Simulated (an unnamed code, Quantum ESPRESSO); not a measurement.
# Complex bands of MgF2, fluorite type, lattice constant set to 4.905 Å, part 3 of 4

How good a tunnel barrier is MgF2, fluorite type, lattice constant set to 4.905 Å?

Quantum ESPRESSO 7.5; plane-wave DFT, LDA, PseudoDojo norm-conserving pseudopotentials; cross-check by the unnamed code with PAW datasets.

So far. Step 2 (Ground state): The run needed 7 iterations to bring the estimated error under 1e-09 Ry.

The structure was built from a prototype and need not be the compound's stable phase.

## Step 3: Complex bands with pwcond.x (continued)

Level of this step: complex band structure by pwcond; plane-wave DFT, LDA, PseudoDojo norm-conserving pseudopotentials (Quantum ESPRESSO).

K across = (1/4, 0) in the cell's reciprocal vectors; values within 0.0025 1/Å of each other count once, columns are sorted by size at each energy, a dash where no further value was kept. The Im kz of the slowest decaying states by energy, zero at the highest filled level of the SCF mesh:

```
energy (eV)  decay 1 (Å⁻¹)  decay 2 (Å⁻¹)  decay 3 (Å⁻¹)
      -2.10          0.514           0.53          0.764
      -0.90          0.055          0.833          0.871
       0.00          0.136          0.275          0.821
       0.90          0.403          0.411          0.991
       2.10          0.488          0.564           1.03
       3.00          0.518          0.635           1.05
       3.90          0.526          0.684           1.05
       5.10          0.499          0.728           1.04
       6.00          0.441          0.749           1.03
       6.90          0.321          0.761           1.00
       8.10          0.762          0.962           1.01
       9.00          0.749          0.923           0.97
```

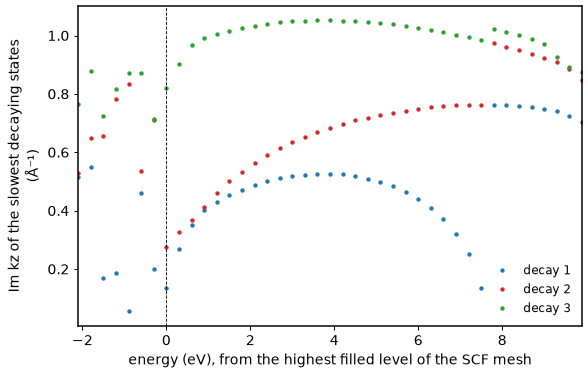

Im kz of the slowest decaying states against energy.

## Step 4: Complex band structure

File cbs.w.in:

```
&inputcond
  outdir = './out'
  prefixl = 'scf'
  band_file = 'cbs.w'
  ikind = 0
  ewind = 4.0
  epsproj = 0.01
  nz1 = 7
  energy0 = 9.9
  denergy = -0.3
/
4
  0.00000000 0.00000000 1.00000000
  0.50000000 0.00000000 1.00000000
  0.50000000 0.50000000 1.00000000
  0.25000000 0.00000000 1.00000000
41
```

Started as:

```sh
OMP_NUM_THREADS=1 mpirun -n 2 pwcond.x -in cbs.w.in > cbs.w.out
```

Numbers of over 12 decimals in the logs are rounded to 6 here.

Output:

```text
[banner, memory and clock lines left out]
Program PWCOND v.7.5 starts
[citation notice left out]

[...]
./out/scf.save/

     IMPORTANT: XC functional enforced from input :
     Exchange-correlation= PW
                           (   1   4   0   0   0   0   0)
     Any further DFT definition will be discarded
     Please, verify this is what you really want

     Reading collected, re-writing distributed wavefunctions

===== INPUT FILE containing the left lead =====

     GEOMETRY:

     lattice parameter (alat)  =       6.5542  a.u.
     the volume                =     398.1838 (a.u.)^3
     the cross section         =      42.9582 (a.u.)^2
     l of the unit cell        =       1.4142 (alat)
     number of atoms/cell      =            6
     number of atomic types    =            2

     crystal axes: (cart. coord. in units of alat)
               a(1) = (  1.0000  0.0000  0.0000 )
               a(2) = (  0.0000  1.0000  0.0000 )
               a(3) = (  0.0000  0.0000  1.4142 )

   Cartesian axes

     site n.     atom                  positions (alat units)
          1        Mg     tau(  1)=(  0.0000  0.0000  1.4142  )
          2        F      tau(  2)=(  0.5000  0.0000  0.3536  )
          3        F      tau(  3)=(  0.0000  0.5000  0.3536  )
          4        Mg     tau(  4)=(  0.5000  0.5000  0.7071  )
          5        F      tau(  5)=(  0.5000  0.0000  1.0607  )
          6        F      tau(  6)=(  0.0000  0.5000  1.0607  )

     nr1s                      =           40
     nr2s                      =           40
     nr3s                      =           54
     nr1sx                     =           40
     nr2sx                     =           40
     nr3sx                     =           54
     nr1                       =           40
     nr2                       =           40
     nr3                       =           54
     nr1x                      =           40
     nr2x                      =           40
     nr3x                      =           54

 _______________________________
  Radii of nonlocal spheres:

     type       ibeta     ang. mom.          radius (alat units)
       Mg         1         0                    0.1755
       Mg         2         0                    0.1755
       Mg         3         1                    0.2350
       Mg         4         1                    0.2365
       F          1         0                    0.1968
       F          2         0                    0.1983
       F          3         1                    0.2197
       F          4         1                    0.2228
       F          5         2                    0.2456
----- General information -----

----- Complex band structure calculation -----

     nrx                       =           40
     nry                       =           40
     nz1                       =            7

     energy0               =         9.9E+00
     denergy               =        -3.0E-01
     nenergy               =         41
     ecut2d                =         7.6E+01
     ewind                 =         4.0E+00
     epsproj               =         1.0E-02

     number of k_|| points=    4
                       cryst. coord.
        k(    1) = (   0.0000000   0.0000000), wk =   0.2500000
        k(    2) = (   0.5000000   0.0000000), wk =   0.2500000
        k(    3) = (   0.5000000   0.5000000), wk =   0.2500000
        k(    4) = (   0.2500000   0.0000000), wk =   0.2500000
----- Information about left lead -----

     nocros                   =            8
     noins                    =           60
     norb                     =           76
     norbf                    =           76
     nrz                      =           54

      iorb      type   ibeta   ang. mom.   m       position (alat)
        1        1       1        0        1   taunew(   1)=(  0.0000  0.0000  0.0000)
        2        1       2        0        1   taunew(   2)=(  0.0000  0.0000  0.0000)
[...]
76        1       4        1        3   taunew(  76)=(  0.0000  0.0000  1.4142)
    k slab    z(k)  z(k+1)     crossing(iorb=1,norb)
    1   0.0000 0.0262 0.0262   1111111100000000000000000000000000000000000000000000000000000000000000000000
    2   0.0262 0.0524 0.0262   1111111100000000000000000000000000000000000000000000000000000000000000000000
[...]
54   1.3880 1.4142 0.0262   0000000000000000000000000000000000000000000000000000000000000000000011111111
 ngper, shell number =          261          38
 ngper, n2d =          261          50
---  E-Ef =    9.9000000  k =    0.0000000   0.0000000
---  ie =          1  ik =          1
 Nchannels of the left tip =            1
 Right moving states:
   k1(2pi/a)   k2(2pi/a)   E-Ef (eV)
  -0.3664876  -0.0000000   9.9000000
 Left moving states:
   k1(2pi/a)   k2(2pi/a)   E-Ef (eV)
   0.3664876  -0.0000000   9.9000000

---  E-Ef =    9.6000000  k =    0.0000000   0.0000000
---  ie =          2  ik =          1
 Nchannels of the left tip =            1
 Right moving states:
   k1(2pi/a)   k2(2pi/a)   E-Ef (eV)
  -0.4050298  -0.0000000   9.6000000
 Left moving states:
   k1(2pi/a)   k2(2pi/a)   E-Ef (eV)
   0.4050298  -0.0000000   9.6000000
[... further energies and points left out ...]
---  E-Ef =   -1.8000000  k =    0.2500000   0.0000000
---  ie =         40  ik =          4
 Nchannels of the left tip =            2
 Right moving states:
   k1(2pi/a)   k2(2pi/a)   E-Ef (eV)
  -0.3951467   0.0000000  -1.8000000
   0.4576484   0.0000000  -1.8000000
 Left moving states:
   k1(2pi/a)   k2(2pi/a)   E-Ef (eV)
   0.3951467  -0.0000000  -1.8000000
  -0.4576484  -0.0000000  -1.8000000

---  E-Ef =   -2.1000000  k =    0.2500000   0.0000000
---  ie =         41  ik =          4
 Nchannels of the left tip =            2
 Right moving states:
   k1(2pi/a)   k2(2pi/a)   E-Ef (eV)
   0.3881907   0.0000000  -2.1000000
  -0.4397601   0.0000000  -2.1000000
 Left moving states:
   k1(2pi/a)   k2(2pi/a)   E-Ef (eV)
  -0.3881907  -0.0000000  -2.1000000
   0.4397601  -0.0000000  -2.1000000

[...]
```

The run finished, but its numbers are not taken as the system's. The fault: channel counts that the second code doesn't bear out, a failure of the reduced basis or of the integration along z.

## Step 5: Cross-check with the unnamed code

As a check, the same structure is run in the unnamed code.

Level of this step: plane-wave DFT, LDA, unnamed-code PAW (unnamed code).

File input.yaml:

```yaml
crystal:
  lattice:
    - [3.4683587617, 0.0, 0.0]
    - [0.0, 3.4683587617, 0.0]
    - [0.0, 0.0, 4.905]
  atoms:
    - { symbol: Mg, position: [0.0, 0.0, 0.0] }
    - { symbol: F, position: [0.5, 0.0, 0.25] }
    - { symbol: F, position: [0.0, 0.5, 0.25] }
    - { symbol: Mg, position: [0.5, 0.5, 0.5] }
    - { symbol: F, position: [0.5, 0.0, 0.75] }
    - { symbol: F, position: [0.0, 0.5, 0.75] }
kpoints:
  mp_grid: { grid: [8, 8, 6] }
hamiltonian:
  xc: lda
scf:
  occupations: { method: fixed }
  convergence: { dr2_threshold: 1.0e-09 }
output:
  transmission:
    leads: [[0, 0]]
    kpoints: [[0, 0], [0.5, 0], [0.5, 0.5], [0.25, 0]]
    e_range: [-2.1, 9.9]
    de: 0.3
```

Started as:

```sh
dft run input.yaml --threads 2 --pin off --max-ram 4096MiB --backend cpu --events-out ev --progress --plain --runs-dir out
```

Output:

```text
Engine: dft, x86_64-unknown-linux-gnu
Pseudopotentials: kind: paw
Pseudopotential: Mg, paw, valence charge 10, recommended cutoff 420 eV (normal), Mg.paw
Pseudopotential: F, paw, valence charge 7, recommended cutoff 420 eV (normal), F.paw
Functional definition: SPW92
  exchange = slater_x
  correlation = pw_c
Crystal: 6 atoms, lattice volume = 59.005 Å³
Basis set: ecut = 420 eV, 1149 PW (Γ)
Bands: 30, of which v1, the nominal top of the filled ones, is band 24 counted from 1 (23 counted from 0)
Symmetry: 32 space group operations
Space group: Fm-3m (ITA 225), of the structure as read, at distance tolerance 3.9e-5 Å
k-points: 60 of 384
Non-local potential: Mg, projectors of the file, l = 0: 3, l = 1: 2, l = 2: 1
Non-local potential: F, projectors of the file, l = 0: 2, l = 1: 2, l = 2: 1
PAW form: soft (Blöchl's): semilocal exchange-correlation on the pseudo side does not see the compensation charge
PAW frozen core: Mg, regenerated for the run's functional, and the local potential with it (the file was generated under x = pbe(κ = 0.804, μ = 0.219515), c = pbe(β = 0.066725))
PAW frozen core: F, regenerated for the run's functional, and the local potential with it (the file was generated under x = pbe(κ = 0.804, μ = 0.219515), c = pbe(β = 0.066725))
PAW one-centre angular grid: Mg, 110 points (default); XC on 64 Gauss nodes
PAW one-centre angular grid: F, 110 points (default); XC on 64 Gauss nodes
Initial density: superposition of atomic densities (neutral atoms: chi_scale 0, normalization atom), corrected by the library's trained network
Initial wavefunctions: pseudopotential atomic-orbital guess
Functional: x = slater, c = lda
SCF iter   1: F=—  HF=-6988.007259 eV  |F-HF|=—  |Δ(HF+E_count)|=         —  Δρ=2.22e-2  dr2=1.97e-1  ethr=1.77e-3  ⟨swp⟩=5.0  Hψ=6889  notcnv=0  defer=221
preconditioner: auto → Resta (q_TF=auto, 2.636 Å⁻¹)  ε∞=3.1  [insulator: Δε(μ)=5.986 eV  Ē_g=19.064 eV  n_scr=20 (ndim 8)  ℏωp=27.3 eV  f_vac=0.078  ε∞_Penn≈3.1]
SCF iter   2: F=—  HF=-6987.939610 eV  |F-HF|=—  |Δ(HF+E_count)|=   6.76e-2  Δρ=5.00e-3  dr2=4.79e-3  ethr=4.10e-4  ⟨swp⟩=2.1  Hψ=3120  notcnv=0  defer=239
SCF iter   3: F=—  HF=-6987.937543 eV  |F-HF|=—  |Δ(HF+E_count)|=   2.07e-3  Δρ=2.20e-3  dr2=1.47e-3  ethr=9.97e-6  ⟨swp⟩=2.0  Hψ=3132  notcnv=0  defer=240
SCF iter   4: F=—  HF=-6987.937115 eV  |F-HF|=—  |Δ(HF+E_count)|=   4.28e-4  Δρ=3.78e-4  dr2=4.96e-5  ethr=3.06e-6  ⟨swp⟩=2.0  Hψ=2925  notcnv=0  defer=161
SCF iter   5: F=—  HF=-6987.937112 eV  |F-HF|=—  |Δ(HF+E_count)|=   2.64e-6  Δρ=5.92e-5  dr2=1.42e-6  ethr=1.03e-7  ⟨swp⟩=1.2  Hψ=1843  notcnv=0  defer=112
SCF iter   6: F=—  HF=-6987.937109 eV  |F-HF|=—  |Δ(HF+E_count)|=   2.71e-6  Δρ=8.99e-6  dr2=3.40e-8  ethr=2.95e-9  ⟨swp⟩=2.6  Hψ=2743  notcnv=0  defer=111
SCF iter   7: F=—  HF=-6987.937109 eV  |F-HF|=—  |Δ(HF+E_count)|=   9.31e-9  Δρ=1.68e-6  dr2=1.96e-9  ethr=7.08e-11  ⟨swp⟩=2.0  Hψ=2933  notcnv=0  defer=111
SCF iter   8: F=-6987.937109 eV  HF=-6987.937109 eV  |F-HF|=9.09e-12  |Δ(HF+E_count)|=  4.57e-10  Δρ=2.64e-7  dr2=3.63e-11  ethr=2.08e-12  ⟨swp⟩=7.5  Hψ=5575  notcnv=0
SCF 1 converged in 8 iterations: F = -6987.937109 eV  dr2 = 3.63e-11
  greatest PAW one-centre occupation: 1.000 electrons in one spin orbital (limit 2), on the Mg atom at site 3 (counted from 0), in its partial waves of l = 0
transmission: 9 of 36 steps passed
transmission: 18 of 36 steps passed
transmission: 27 of 36 steps passed
transmission: 36 of 36 steps passed
SCF converged after 8 iterations
Free energy (F): -6987.937109 eV
Harris-Foulkes:  -6987.937109 eV  (|F-HF|=9.09e-12)
Internal energy: -6987.937109 eV  (E = F + TS)
E sigma→0 (E₀):  -6987.937109 eV
Fermi energy:    3.936377 eV
--- Per-component energies (eV) ---
  E_band       = -765.027524
  E_kinetic    = 982.698026
  E_local      = -4890.579466  (includes V_loc(G=0)·N_el)
  E_nonlocal   = 494.506553
  E_hartree    = 1729.936848
  E_xc         = -373.234803
  E_vxc        = -483.586772  (∫ρ·V_xc dr)
  E_paw        = -1294.277890  (= ΣΔE_a)
  E_vpaw       = -327.947831  (= ΣTr[D̂ρ^β])
  E_aug_tail   = 0.008144  (compensation charges beyond the density's cutoff)
  E_ewald      = -3637.748486
  E_core_change = 0.753966  (= ΣΔE_core)
  E_smearing   = -0.000000  (= −TS)
  E_closure    = -0.000000  (closes the sum)
  Σ components = -6987.937109   (vs F -6987.937109, Δ=0.00e0)
--- Band table (eV; the first three rows and the last of 60) ---
  k-point 0: bands = [... 20 lower, 3.2406, 3.5654, 3.5654, 3.9364, 10.1866, 14.9371, 16.2640, 16.9563, ... 2 higher]
  k-point 1: bands = [... 20 lower, 3.2608, 3.5427, 3.5427, 3.7235, 10.5198, 14.8274, 15.4166, 18.0990, ... 2 higher]
  k-point 2: bands = [... 20 lower, 3.3186, 3.3186, 3.4817, 3.4817, 11.3529, 13.6765, 15.6946, 17.3175, ... 2 higher]
  k-point 59: bands = [... 20 lower, 3.7055, 3.7055, 3.7926, 3.7926, 15.8022, 15.8022, 16.6756, 16.6756, ... 2 higher]
--- Transmission ---
  basis      : 101 plane waves across, 9 finite elements along
  points     : 4, as listed
  energies   : 41 from -2.100000 to 9.900000 eV about the Fermi level, 0.300000 eV apart; the leads are filled to 3.125130 eV, and channels, transmission and decay are at 3.000000 eV
  crystal 0  : F4Mg2, at the sites [0, 0], period 4.9050 Å: whole cells are its period
    offset         : up to 0.0000 Å between an atom of the period and one for which it stands
    channels       : 0.000000e0 a spin
    conductance    : none, the energies end too early or step too widely for 300 K: set another output.transmission.e_range or a lower de, or, where they end at an eighth of basis.ecutwfc, a higher one
    slowest decay  : 0.4466 /Å at (0.0000, 0.0000)
```

Run time: 12 s. Hardware: 2 threads; peak memory 0.39 GiB; 16 s of CPU time.

Numbers from this step:

```
free energy                                      : -6987.9371 eV
gap by band count                                : 6.250 eV
symmetry operations                              : 32
slowest decay at the grid energy nearest mid-gap : 0.4466 Å⁻¹
peak of the smallest κ at the zone centre        : 0.4466 Å⁻¹
peak of the smallest κ at (1/4, 0)               : 0.5243 Å⁻¹
valence top, on the run's zero                   : 3.936 eV
```

[end of part 3 of 4]

[Logs are printed without paths, hosts, clocks, repeated set-up lines and the standing remarks that a program may print on its own settings, such as how far it seeks lower states.]

[Hosts, paths, dates, database ids (printed as entryN), source tags and the programs' standing remarks are cut or masked in the printed files.]

[Maps of the electrostatic potential energy from the unnamed code leave out the sawtooth potential of an applied field or a dipole correction, so their vacuum need not be flat; planar profiles and work functions include it.]
